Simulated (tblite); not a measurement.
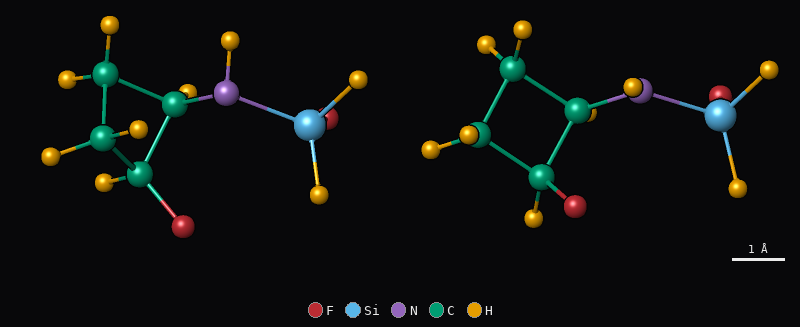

Two geometries of C4H9F2NSi, drawn at one scale. One is the start of a relaxation, the other its converged end. The picture is a ball-and-stick view, seen face on.

All numbers below come from tblite 0.8.0, GFN2-xTB geometry optimisation, gas phase. 

Question: Which geometry has the lower energy?

Answer: The right one is the relaxed one. The largest move after the best rigid fit is that of an H atom, 1.36 Å. Largest moves by element: H 1.36 Å, F 1.23 Å, C 0.58 Å, Si 0.42 Å, N 0.33 Å. Among the contacts that change: F–Si 1.677 → 1.610 Å, N–Si 1.779 → 1.717 Å, H–Si 1.501 → 1.451 Å, H–N 1.037 → 1.010 Å. Among the angles between lasting bonds that change: F–C–H 118.1° → 106.4°, F–Si–H 113.9° → 102.8°, N–C–H 119.0° → 108.3°. Among other motions, torsion angles change about C–C by about 40°, C–C by about 40°, C–C by about 40°. After 120 geometry steps the energy has fallen by 23.9 kcal/mol. The run took 1.4 s on 1 thread of Arm Neoverse N1, on a shared host.
